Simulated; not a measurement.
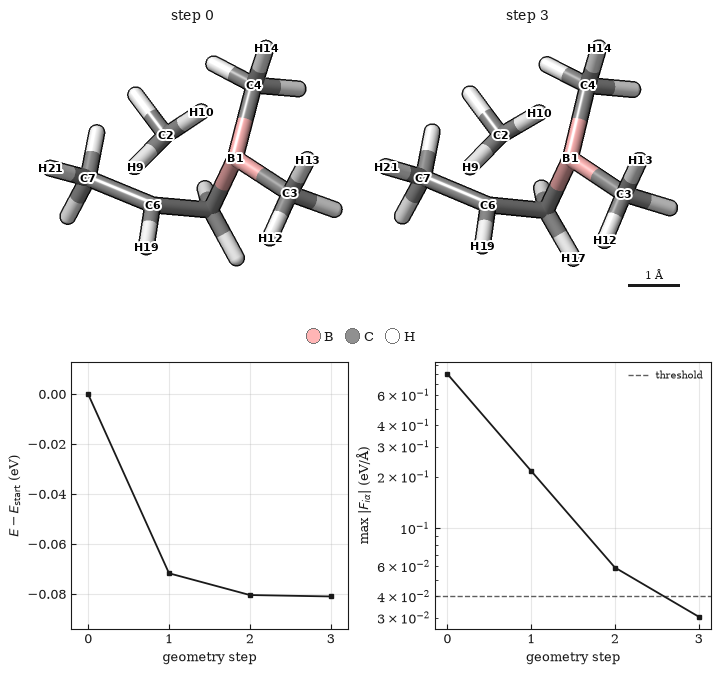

First and last geometry of a constrained relaxation of C6H15B, with the history of the run. A stick model, seen at a tilt.

The reaction that was planned forms B1–C5, C2–C6 and breaks B1–C2 (atoms numbered from 1 in input order).

All numbers below come from an electronic-structure code, RKS PBE0-D4/def2-SVP.

Input file:
```yaml
crystal:
  periodic: [false, false, false]
  atoms:
    - {symbol: B, position_ang: [-0.119800, -0.031700, -0.733300]}
    - {symbol: C, position_ang: [1.107500, 0.886700, 0.259600]}
    - {symbol: C, position_ang: [0.739800, -0.656200, -1.953400]}
    - {symbol: C, position_ang: [-1.174600, 1.146300, -1.078100]}
    - {symbol: C, position_ang: [-0.839100, -1.222100, 0.144900]}
    - {symbol: C, position_ang: [0.202400, -0.732900, 1.017300]}
    - {symbol: C, position_ang: [-0.187100, -0.151100, 2.344500]}
    - {symbol: H, position_ang: [0.634800, 1.651400, 0.863900]}
    - {symbol: H, position_ang: [2.004800, 0.536600, 0.761700]}
    - {symbol: H, position_ang: [1.478400, 1.379500, -0.638900]}
    - {symbol: H, position_ang: [0.109100, -1.234800, -2.625800]}
    - {symbol: H, position_ang: [1.528000, -1.324300, -1.609000]}
    - {symbol: H, position_ang: [1.218400, 0.114000, -2.557400]}
    - {symbol: H, position_ang: [-0.699400, 1.989400, -1.577300]}
    - {symbol: H, position_ang: [-1.676100, 1.539200, -0.195300]}
    - {symbol: H, position_ang: [-1.953200, 0.780400, -1.744400]}
    - {symbol: H, position_ang: [-0.713700, -2.219100, -0.250900]}
    - {symbol: H, position_ang: [-1.854400, -1.026800, 0.460700]}
    - {symbol: H, position_ang: [1.091700, -1.350000, 1.050100]}
    - {symbol: H, position_ang: [-1.008400, 0.552600, 2.233400]}
    - {symbol: H, position_ang: [0.641600, 0.341900, 2.848300]}
    - {symbol: H, position_ang: [-0.530700, -0.969200, 2.979300]}
basis:
  gaussian: {orbitals: def2-SVP}
hamiltonian: {xc: pbe0, dispersion: d4}
relax: {f_tol: 0.04, max_steps: 150, escape_saddle: false, constraints: [{distance: [0, 4]}, {distance: [1, 5]}, {distance: [0, 1]}]}
```

Command:
```bash
dft run in.yaml --threads 4 --pin off --events-out ev --progress --plain --max-ram 66560MiB --backend cuda --devices 0, --max-vram 37GiB
```

> Read the history and describe the run.

It converged. H10 moves most after the best rigid fit: 0.075 Å. Largest moves by element: H 0.075 Å, C 0.028 Å, B 0.009 Å. Near-neighbour distances that change, for instance: C2–H8 1.083 → 1.096 Å, C5–H17 1.080 → 1.093 Å, C2–H10 1.090 → 1.100 Å, B1–C3 1.618 → 1.610 Å. Bond angles that change, for instance: B1–C5–H17 114.9° → 112.8°. Over 3 geometry steps the energy falls by 0.081 eV. The largest force component left free by the constraints goes from 0.8 to 0.03 eV/Å.

```
step  E − E(0), eV  largest force component, eV/Å
   0        0.0000                         0.7986
   1       -0.0717                         0.2166
   2       -0.0804                         0.0590
   3       -0.0809                         0.0305
```

The PBE0-D4/def2-SVP run behind this (22 atoms in its input) took 12 s (wall time) on one NVIDIA H100 GPU, with 4 threads of AMD EPYC 7R13. The host and GPU were shared with other jobs. The program was a development build.
